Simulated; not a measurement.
# Au/LiH/Au: the effect of an inserted layer, part 5 of 6

The clean Au/LiH/Au junction against two with a changed interface. Both electrodes are Au fcc(111); the barrier is LiH rock salt(111) (Li and Li faces). In the first transport cell, after relaxation, the nearest pair of electrode and barrier is Au–Li at 2.46 Å, along the normal, at the lower face and Au–Li at 2.46 Å, along the normal, at the upper one. Added layers are forced onto the same net, whatever their own spacing. All share a net of side 2.942 Å, which strains the lower electrode by +0.0 % and the barrier by +3.8 %, against typed lattice constants near PBE's. The first steps treat the bulk electrodes alone.

PBE DFT, plane waves, PAW files (the session's first sound run).

So far, transmission at the Fermi level (a spin, zone mean): step 4 (T(E) of the junction, inserted clean, atomic planes in the barrier 9) 0.0246; step 5 (conductance, inserted clean, atomic planes in the barrier 9) 0.0262.

## Step 7: The open system: T(E), inserted 1 monolayer of Al at the left face, gap between the electrodes 16.32 Å

This step: PBE DFT, plane waves, PAW files; ballistic transmission by layer matching between semi-infinite leads.

System of this step: Au/1 monolayer of Al/LiH/Au. The cell holds 26 atoms: 16 Au, 1 Al, 5 Li and 4 H. Cell: a = 2.942 Å, b = 2.942 Å, c = 63.996 Å, α = 90.0°, β = 90.0°, γ = 120.0°. Regions: left electrode, 8 atoms (8 Au); barrier, 10 atoms (1 Al, 5 Li and 4 H); right electrode, 8 atoms (8 Au). Vacuum lies along c.

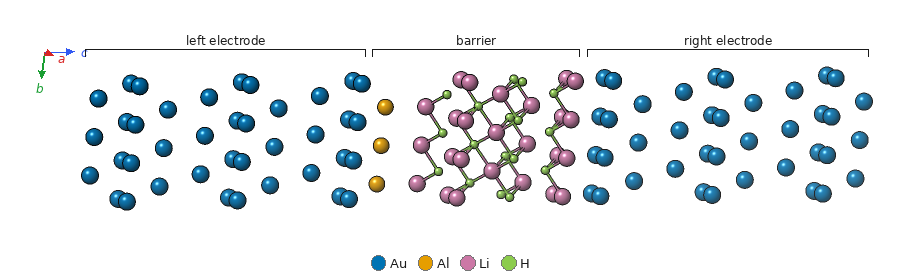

The cell of this step (gold blue, aluminium orange, lithium pink, hydrogen green). Bonds to atoms that aren't drawn are left out. 1×3×1 cells are drawn. Some periodic images of atoms are drawn too.

A wide window again for the changed junction, to set beside the clean one.

Contents of input.yaml:

```yaml
crystal:
  lattice:
    - [2.942, 0.0, 0.0]
    - [-1.471, 2.5478467379, 0.0]
    - [0.0, 0.0, 63.9964717086]
  atoms:
    - { symbol: Au, position: [0.66666667, 0.33333333, 0.1093810301] }
    - { symbol: Au, position: [0.0, 0.0, 0.1468201053] }
    - { symbol: Au, position: [0.33333333, 0.66666667, 0.1842591805] }
    - { symbol: Au, position: [0.66666667, 0.33333333, 0.2216982557] }
    - { symbol: Au, position: [0.0, 0.0, 0.2591373309] }
    - { symbol: Au, position: [0.33333333, 0.66666667, 0.2965764061] }
    - { symbol: Au, position: [0.66666667, 0.33333333, 0.3340154813] }
    - { symbol: Au, position: [0.0, 0.0, 0.3722579708] }
    - { symbol: Al, position: [0.33333333, 0.66666667, 0.4048952164] }
    - { symbol: Li, position: [0.33333333, 0.66666667, 0.4457997643] }
    - { symbol: H, position: [0.66666667, 0.33333333, 0.4630666815] }
    - { symbol: Li, position: [0.0, 0.0, 0.4817207465] }
    - { symbol: H, position: [0.33333333, 0.66666667, 0.4992806681] }
    - { symbol: Li, position: [0.66666667, 0.33333333, 0.517448934] }
    - { symbol: H, position: [0.0, 0.0, 0.5352820619] }
    - { symbol: Li, position: [0.33333333, 0.66666667, 0.5531835925] }
    - { symbol: H, position: [0.66666667, 0.33333333, 0.5715447214] }
    - { symbol: Li, position: [0.0, 0.0, 0.5889176778] }
    - { symbol: Au, position: [0.0, 0.0, 0.6273327667] }
    - { symbol: Au, position: [0.33333333, 0.66666667, 0.6659845187] }
    - { symbol: Au, position: [0.66666667, 0.33333333, 0.7034235939] }
    - { symbol: Au, position: [0.0, 0.0, 0.7408626691] }
    - { symbol: Au, position: [0.33333333, 0.66666667, 0.7783017443] }
    - { symbol: Au, position: [0.66666667, 0.33333333, 0.8157408195] }
    - { symbol: Au, position: [0.0, 0.0, 0.8531798947] }
    - { symbol: Au, position: [0.33333333, 0.66666667, 0.8906189699] }
kpoints:
  mp_grid: { grid: [12, 12, 1] }
scf:
  occupations: { method: fermi_dirac, width: 0.1 }
  max_iter: 150
hamiltonian:
  xc: pbe
output:
  transmission:
    kmesh: [18, 18]
    e_range: [-4, 2]
    de: 0.1
    leads: [[3, 4], [22, 23]]
  dos: { projected: true, e_range: [-6, 5], de: 0.05 }
  write_potential: true
  write_density: true
  volumetric_format: npy
  elf: true
```

The run is started by

```bash
$ dft run input.yaml --threads 4 --pin off --max-ram 10240MiB --backend cpu --events-out ev --progress --plain --runs-dir out
```

Numbers of over 12 decimals in the logs are rounded to 6 here.

Log:

```text
[...]
Crystal: 26 atoms, lattice volume = 479.703 Å³
Basis set: ecut = 420 eV, 9213 PW (Γ)
Bands: 196, of which v1, the nominal top of the filled ones, is band 163 counted from 1 (162 counted from 0)
Symmetry: 6 space group operations
[...]
k-points: 19 of 144 (time reversal used)
[...]
SCF iter   1: F=—  HF=-212016.674197 eV  |F-HF|=—  |Δ(HF+E_count)|=         —  Δρ=3.89e-3  dr2=3.24e0  ethr=1.77e-3  ⟨swp⟩=6.1  Hψ=13992  notcnv=0  defer=220
[...]
SCF iter   9: F=-212016.565013 eV  HF=-212016.565013 eV  |F-HF|=2.41e-8  |Δ(HF+E_count)|=   3.70e-8  Δρ=1.44e-6  dr2=3.17e-8  ethr=3.07e-11  ⟨swp⟩=14.8  Hψ=16184  notcnv=0
SCF 1 converged in 9 iterations: F = -212016.565013 eV  dr2 = 3.17e-8
[...]
transmission: 211 of 2109 steps passed
transmission: 423 of 2109 steps passed
[...]
transmission: 2109 of 2109 steps passed
[...]
SCF converged after 9 iterations
Free energy (F): -212016.565013 eV
[...]
Internal energy: -212016.360479 eV  (E = F + TS)
E sigma→0 (E₀):  -212016.462746 eV
Entropy (-TS):   -0.204534 eV (-7.867 meV/atom)
Fermi energy:    11.384874 eV
[...]
--- Band table (eV; the first three rows and the last of 19) ---
  k-point 0: bands = [... 159 lower, 9.0570, 9.2574, 9.2574, 9.3137, 9.3137, 9.4379, 9.4379, 9.4659, ... 29 higher]
  k-point 1: bands = [... 159 lower, 9.0649, 9.1740, 9.2668, 9.3062, 9.3230, 9.4492, 9.4774, 9.7147, ... 29 higher]
  k-point 2: bands = [... 159 lower, 9.2192, 9.2877, 9.3441, 9.4775, 9.5061, 9.7090, 9.8840, 10.5264, ... 29 higher]
  k-point 18: bands = [... 159 lower, 13.3017, 13.6471, 13.7689, 13.7731, 13.8123, 13.8315, 13.8595, 13.8694, ... 29 higher]
--- Transmission ---
  basis      : 61 plane waves across, 57 finite elements along
  points     : 37, standing for a mesh of 18 x 18
[...]
channels       : 8.055556e-1 a spin
[...]
slowest decay  : 0.0673 /Å at (0.0556, 0.0000)
[...]
channels       : 8.055556e-1 a spin
[...]
slowest decay  : 0.0645 /Å at (0.0556, 0.0000)
  junction   : crystal 0 to crystal 1, 14.69 to 47.91 Å
    transmission   : 2.089979e-2 a spin
[...]
```

Elapsed: 2.3 min, on 4 threads of Arm Neoverse V2, shared host; peak memory 3.2 GiB.

This step gave:

- free energy: -212016.5650 eV
- Fermi energy: 11.38 eV
- transmission at the Fermi level (a spin, zone mean): 0.02090
- channels of the lower lead: 0.8056
- channels of the upper lead: 0.8056
- potential step in the lower lead: 23.2 meV

One spin. Table of transmission, zone mean by energy, zero at the Fermi level:

```
energy (eV)  transmission, zone mean
     -4.000                   0.0371
     -3.600                   0.0861
     -3.500                  0.00842
     -3.000                   4.8e-4
     -2.500                   3.5e-4
     -2.000                   1.5e-4
     -1.500                   1.7e-4
     -1.000                   3.2e-4
     -0.500                  0.00169
      0.000                   0.0209
      0.500                   0.0792
      1.000                    0.162
      1.100                    0.209
      1.500                    0.219
      2.000                    0.268
```

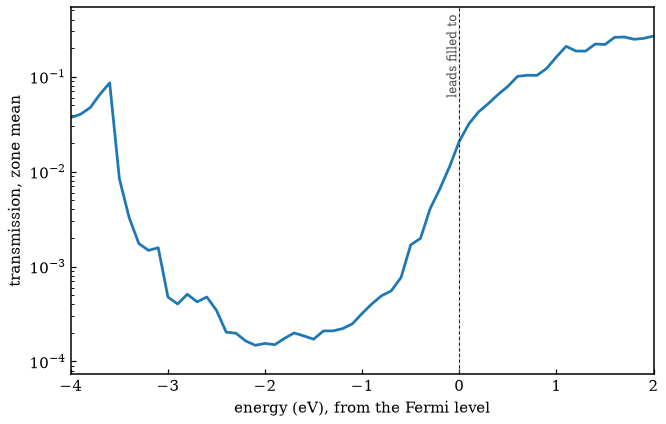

Transmission, zone mean against energy.

One spin. Open channels, zone mean against energy, zero at the Fermi level:

| energy (eV) | lower lead | upper lead |
| --- | --- | --- |
| -4.000 | 1.90 | 1.99 |
| -3.500 | 1.77 | 1.81 |
| -3.000 | 2.04 | 1.99 |
| -2.500 | 1.83 | 1.80 |
| -2.000 | 1.87 | 1.98 |
| -1.500 | 0.522 | 0.522 |
| -1.000 | 0.670 | 0.670 |
| -0.500 | 0.713 | 0.713 |
| 0.000 | 0.806 | 0.806 |
| 0.500 | 0.824 | 0.806 |
| 1.000 | 0.880 | 0.880 |
| 1.500 | 0.870 | 0.870 |
| 2.000 | 0.889 | 0.889 |

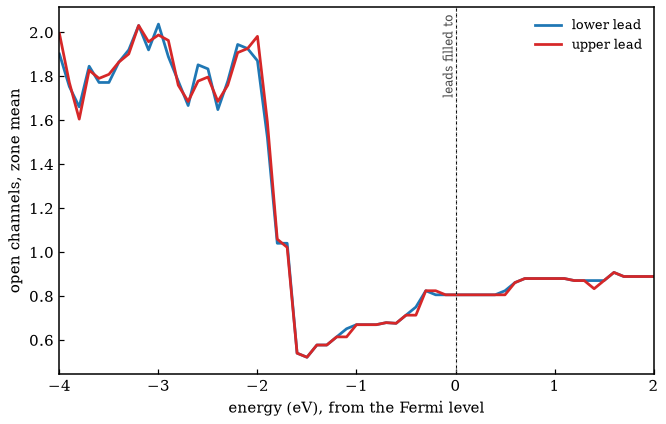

Open channels, zone mean, plotted against energy.

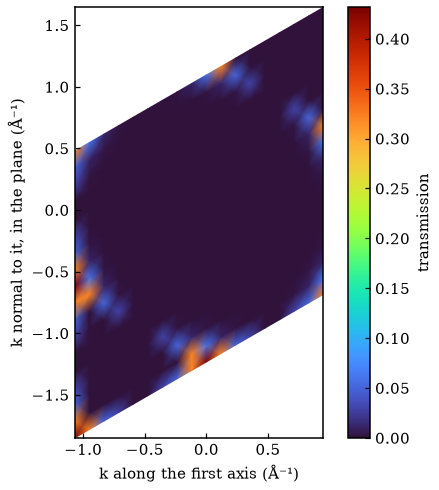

Transmission over k1 and k2. At 0.0000 eV from the Fermi level.

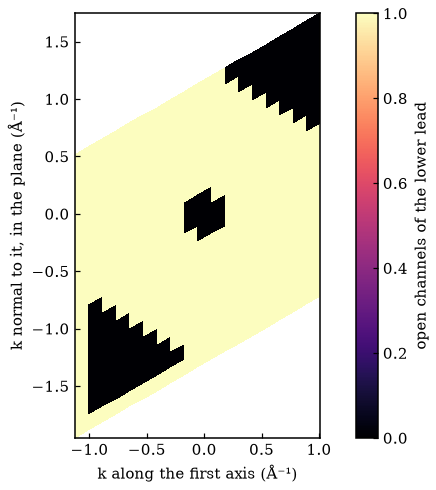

Open channels of the lower lead over k1 and k2. At 0.0000 eV from the Fermi level.

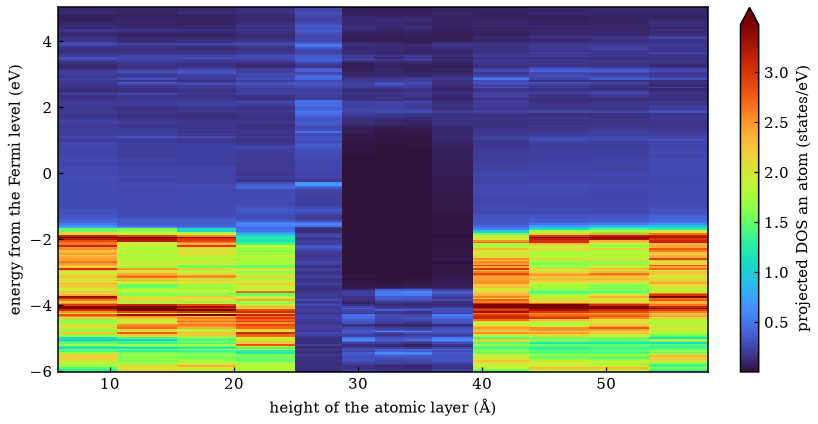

Projected DOS an atom over height of the atomic layer and energy from the Fermi level. Layers: Au Au Au Au Au Au Au Au Al Li H Li H Li H Li H Li Au Au Au Au Au Au Au Au; projections on atoms miss part of the total, and the computed bands can run out at the top of the range; a column is the mean of 2 neighbouring layers, the last of those left over.

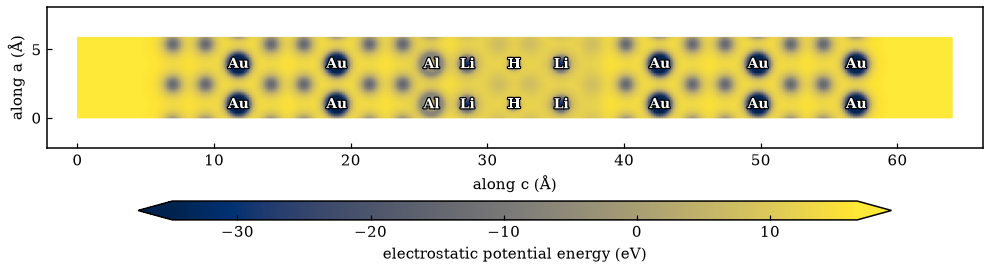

Electrostatic potential energy in the ca plane at fractional y = 0.667, with atoms of Au and Al and Li and H within 0.2 Å of it. With pseudopotentials it is smooth inside the atoms' cores, unlike the true potential.

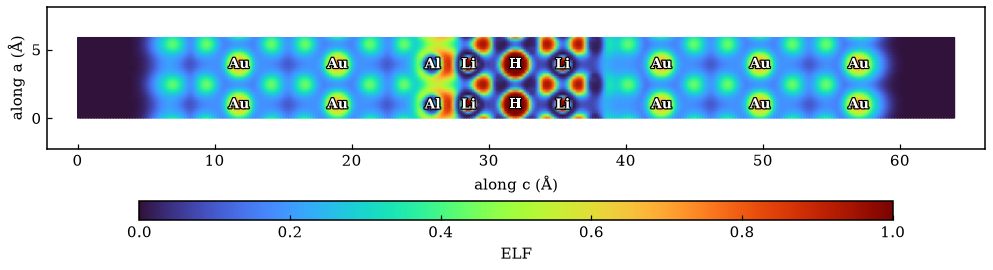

ELF in the ca plane at fractional y = 0.667, with atoms of Au and Al and Li and H within 0.2 Å of it. It is the smooth field of the valence electrons, not physical close to the nuclei.

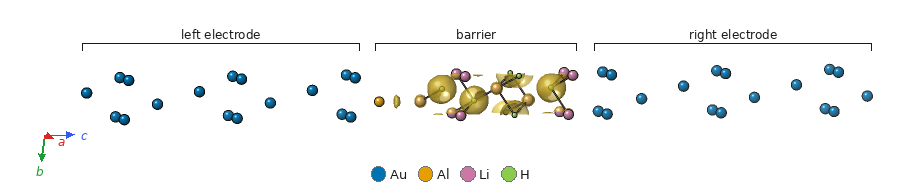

Surface of ELF = 0.85. Bonds to atoms that aren't drawn are left out.

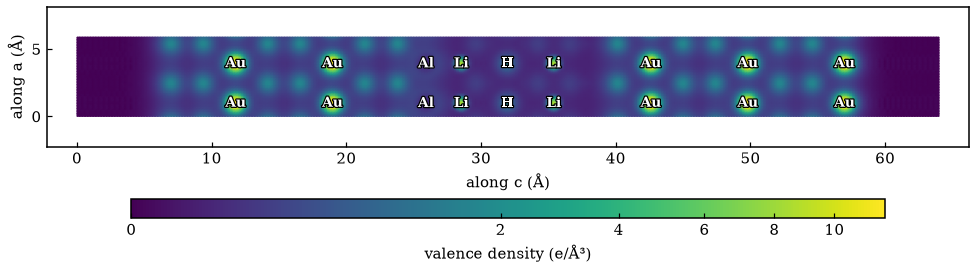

Valence density in the ca plane at fractional y = 0.667, with atoms of Au and Al and Li and H within 0.2 Å of it. It is the smooth field of the valence electrons, not physical close to the nuclei. The colour scale is stretched toward low values.

At the Fermi level the transmission is 0.021, as a zone mean for one spin on this coarse mesh. In the worse lead the potential repeats within 23 meV, which the program lets pass.

## Step 8: Conductance, inserted 1 monolayer of Al at the left face, gap between the electrodes 16.32 Å

The conductance of the changed junction, on the mesh and energies of the first conductance run.

Changes to input.yaml since step 7:

```diff
@@ -41,10 +41,5 @@
   transmission:
-    kmesh: [18, 18]
-    e_range: [-4, 2]
-    de: 0.1
+    kmesh: [36, 36]
+    e_range: [-0.26, 0.27]
+    de: 0.0375
     leads: [[3, 4], [22, 23]]
-  dos: { projected: true, e_range: [-6, 5], de: 0.05 }
-  write_potential: true
-  write_density: true
-  volumetric_format: npy
-  elf: true
```

Log:

```text
[...]
Crystal: 26 atoms, lattice volume = 479.703 Å³
Basis set: ecut = 420 eV, 9213 PW (Γ)
Bands: 196, of which v1, the nominal top of the filled ones, is band 163 counted from 1 (162 counted from 0)
Symmetry: 6 space group operations
[...]
k-points: 19 of 144 (time reversal used)
[...]
SCF iter   1: F=—  HF=-212016.674197 eV  |F-HF|=—  |Δ(HF+E_count)|=         —  Δρ=3.89e-3  dr2=3.24e0  ethr=1.77e-3  ⟨swp⟩=6.1  Hψ=13992  notcnv=0  defer=220
[...]
SCF iter   9: F=-212016.565013 eV  HF=-212016.565013 eV  |F-HF|=2.41e-8  |Δ(HF+E_count)|=   3.70e-8  Δρ=1.44e-6  dr2=3.17e-8  ethr=3.07e-11  ⟨swp⟩=14.8  Hψ=16184  notcnv=0
SCF 1 converged in 9 iterations: F = -212016.565013 eV  dr2 = 3.17e-8
[...]
transmission: 724 of 7239 steps passed
transmission: 1449 of 7239 steps passed
[...]
transmission: 7239 of 7239 steps passed
SCF converged after 9 iterations
Free energy (F): -212016.565013 eV
[...]
Internal energy: -212016.360479 eV  (E = F + TS)
E sigma→0 (E₀):  -212016.462746 eV
Entropy (-TS):   -0.204534 eV (-7.867 meV/atom)
Fermi energy:    11.384874 eV
[...]
--- Band table (eV; the first three rows and the last of 19) ---
  k-point 0: bands = [... 159 lower, 9.0570, 9.2574, 9.2574, 9.3137, 9.3137, 9.4379, 9.4379, 9.4659, ... 29 higher]
  k-point 1: bands = [... 159 lower, 9.0649, 9.1740, 9.2668, 9.3062, 9.3230, 9.4492, 9.4774, 9.7147, ... 29 higher]
  k-point 2: bands = [... 159 lower, 9.2192, 9.2877, 9.3441, 9.4775, 9.5061, 9.7090, 9.8840, 10.5264, ... 29 higher]
  k-point 18: bands = [... 159 lower, 13.3017, 13.6471, 13.7689, 13.7731, 13.8123, 13.8315, 13.8595, 13.8694, ... 29 higher]
--- Transmission ---
  basis      : 61 plane waves across, 57 finite elements along
  points     : 127, standing for a mesh of 36 x 36
[...]
filled         : 47.5 meV under the level at which it is neutral
    channels       : 7.893519e-1 a spin
[...]
slowest decay  : 0.0676 /Å at (0.0556, 0.0000)
[...]
filled         : 68.2 meV under the level at which it is neutral
    channels       : 7.893519e-1 a spin
[...]
slowest decay  : 0.0649 /Å at (0.0556, 0.0000)
  junction   : crystal 0 to crystal 1, 14.69 to 47.91 Å
    transmission   : 2.041312e-2 a spin
[...]
resistance     : 4.6174e-2 Ω µm² beyond half of each lead's own
```

Wall time 2.1 min (4 threads); peak memory 2.7 GiB.

This step gave:

| Quantity | Value |
| --- | --- |
| transmission at the Fermi level (a spin, zone mean) | 0.02041 |
| channels of the lower lead | 0.7894 |
| channels of the upper lead | 0.7894 |
| ballistic conductance of the lower lead | 8.16e14 S/m² |
| junction conductance | 2.11e13 S/m² |
| error estimates by source, in the log's order | 0, 0.6, 14.6, 31.8, 49.9 % |
| resistance-area product beyond the leads | 0.04617 Ω um² |

One spin. The transmission, zone mean by energy, zero at the Fermi level:

| energy (eV) | transmission, zone mean |
| --- | --- |
| -0.260 | 0.00424 |
| -0.223 | 0.00525 |
| -0.185 | 0.00667 |
| -0.147 | 0.00751 |
| -0.110 | 0.00904 |
| -0.072 | 0.0112 |
| -0.035 | 0.0146 |
| 0.003 | 0.0204 |
| 0.040 | 0.0263 |
| 0.077 | 0.0314 |
| 0.115 | 0.0393 |
| 0.152 | 0.0451 |
| 0.190 | 0.0495 |
| 0.228 | 0.0534 |
| 0.265 | 0.0574 |

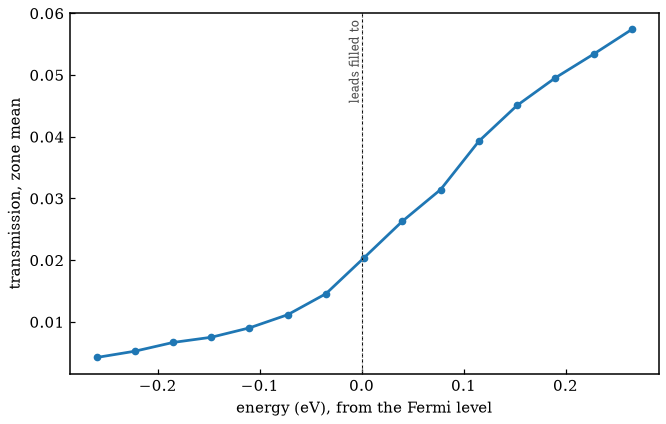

Transmission, zone mean against energy.

One spin. Table of open channels, zone mean by energy, zero at the Fermi level:

```
energy (eV)  lower lead  upper lead
     -0.260       0.785       0.785
     -0.223       0.785       0.785
     -0.185       0.780       0.780
     -0.147       0.780       0.780
     -0.110       0.780       0.780
     -0.072       0.780       0.780
     -0.035       0.789       0.789
      0.003       0.789       0.789
      0.040       0.789       0.789
      0.077       0.789       0.789
      0.115       0.817       0.808
      0.152       0.836       0.836
      0.190       0.836       0.836
      0.228       0.831       0.836
      0.265       0.831       0.831
```

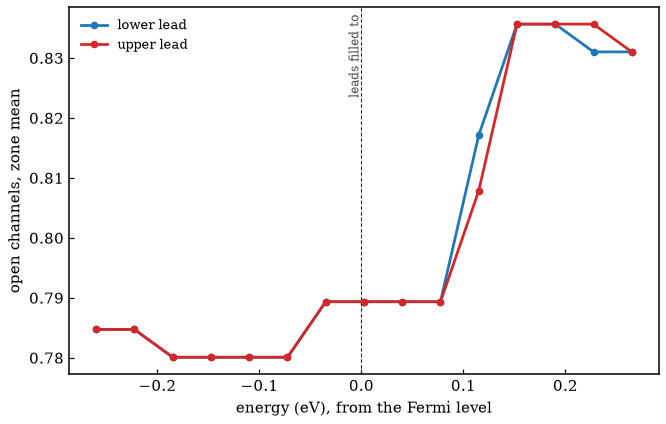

Open channels, zone mean, plotted against energy.

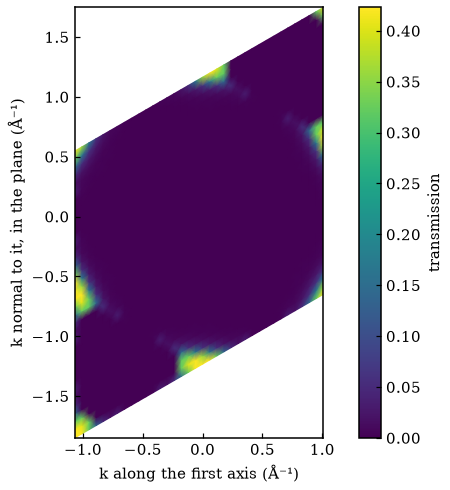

Transmission over k1 and k2. At 0.0025 eV from the Fermi level.

G = 2.1e13 S/m² (1/G = 0.0474 Ω µm²), 0.79 times the clean junction, a change inside the error estimates. The largest error estimate is 50 %, from the leads' distance from neutrality. In the worse lead the potential repeats within 23 meV, which the program lets pass, though it still puts 32 % of error on the junction's conductance through them.

(Continued in part 6 of 6.)

[Logs are printed without paths, hosts, clocks, repeated set-up lines and the standing remarks that a program may print on its own settings, such as how far it seeks lower states.]

[Hosts, paths, dates, database ids (printed as entryN), source tags and the programs' standing remarks are cut or masked in the printed files.]
